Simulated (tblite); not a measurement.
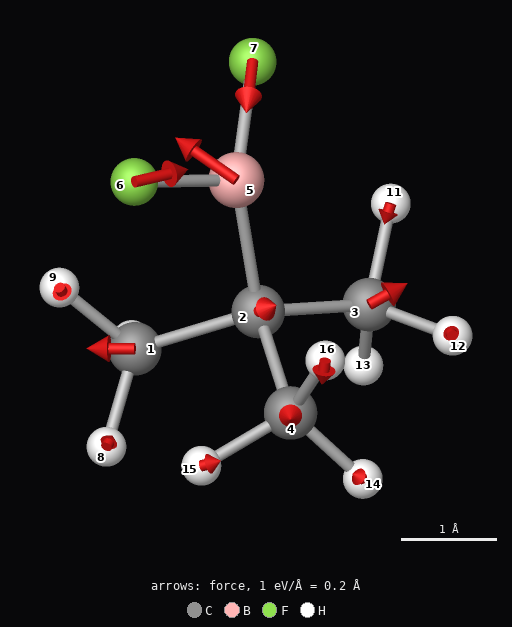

Starting geometry of C₄H₉BF₂ with the computed forces as red arrows. A ball-and-stick model, seen at a tilt.

Theory: GFN2-xTB geometry optimisation, gas phase (tblite 0.8.0). 

Q: What follows when this structure is relaxed?

A: It isn't relaxed: the largest force vector, on the B atom, is 4.01 eV/Å. The final displacements have little in common with the starting forces (cosine between the two patterns 0.27). After 71 geometry steps the energy has fallen by 155.9 kJ/mol. An H atom moves most after the best rigid fit: 1.03 Å. By element the largest moves are H 1.03 Å, F 0.40 Å, C 0.15 Å, B 0.14 Å. Some distances before and after: B–F 1.454 → 1.318 Å, C–C 1.493 → 1.536 Å, C–H 1.125 → 1.087 Å, C–H 1.101 → 1.088 Å. Bond angles that change, for instance: C–B–F 114.7° → 123.1°, C–C–C 116.1° → 108.6°, H–C–H 103.4° → 108.6°. Among other motions, groups turn about C–C by about 45°, C–C by about 40°, C–C by about 35°.

The GFN2-xTB geometry optimisation behind this (16 atoms in its input) took 0.62 s of wall time on one thread of Arm Neoverse N1, with a peak memory of 0.18 GiB. The host was shared, so the time is rough.
